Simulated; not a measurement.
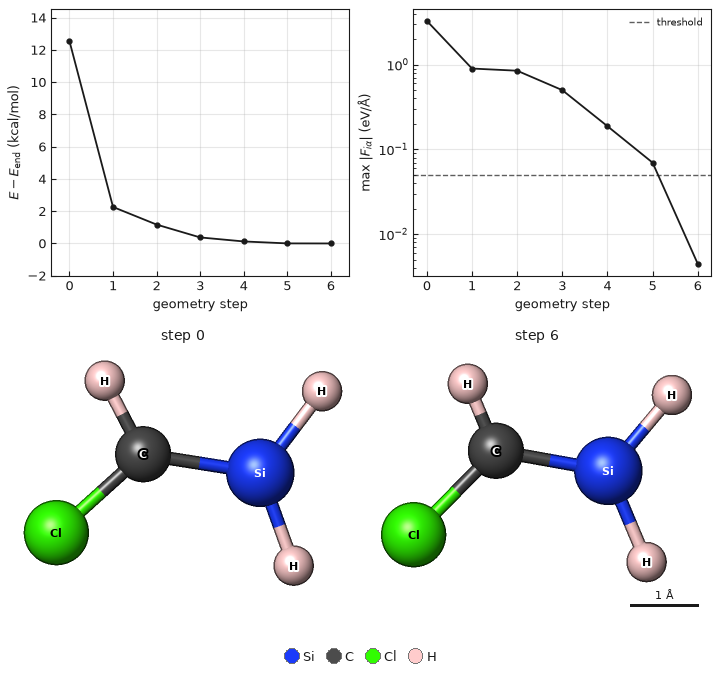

First and last geometry of a relaxation of CH₃ClSi, with the history of the run. The picture is a ball-and-stick view, seen face on.

All numbers below come from RHF/cc-pVDZ.

The input:
```yaml
crystal:
  periodic: [false, false, false]
  atoms:
    - {symbol: Si, position_ang: [-0.631052, 0.093551, -0.816803]}
    - {symbol: C, position_ang: [0.529488, -0.009605, 0.525139]}
    - {symbol: Cl, position_ang: [0.800462, -1.324249, 1.629739]}
    - {symbol: H, position_ang: [-1.444661, -1.082442, -1.145717]}
    - {symbol: H, position_ang: [-0.729545, 1.404302, -1.586088]}
    - {symbol: H, position_ang: [1.230844, 0.907948, 0.960470]}
basis:
  gaussian: {orbitals: cc-pVDZ}
hamiltonian: {xc: hf}
relax: {f_tol: 0.05, max_steps: 80, max_displacement: 0.2}
```

Run as
```bash
dft run in.yaml --threads 2 --pin off --events-out ev --progress --plain --max-ram 3481MiB
```

Q: What do the curves and the structures tell?

A: It converged. H6 moves most after the best rigid fit: 0.14 Å. Largest moves by element: H 0.14 Å, Si 0.09 Å, C 0.07 Å, Cl 0.06 Å. Some distances before and after: C2–H6 1.234 → 1.081 Å, Si1–C2 1.777 → 1.707 Å, Si1–H5 1.523 → 1.473 Å, C2–Cl3 1.738 → 1.749 Å. Bond angles that change, for instance: Cl3–C2–H6 104.4° → 112.5°, H4–Si1–H5 122.7° → 117.0°, Si1–C2–Cl3 128.7° → 124.4°. After 6 geometry steps the energy has fallen by 12.5 kcal/mol. Largest force component: 3.3 eV/Å at the start, 0.0045 eV/Å at the end.

Run time: the run behind this (6 atoms in its input) needed 33 s of wall time on 2 threads of Intel Xeon at 2.5 GHz. The host was shared, so the time is rough. The program was a development build.
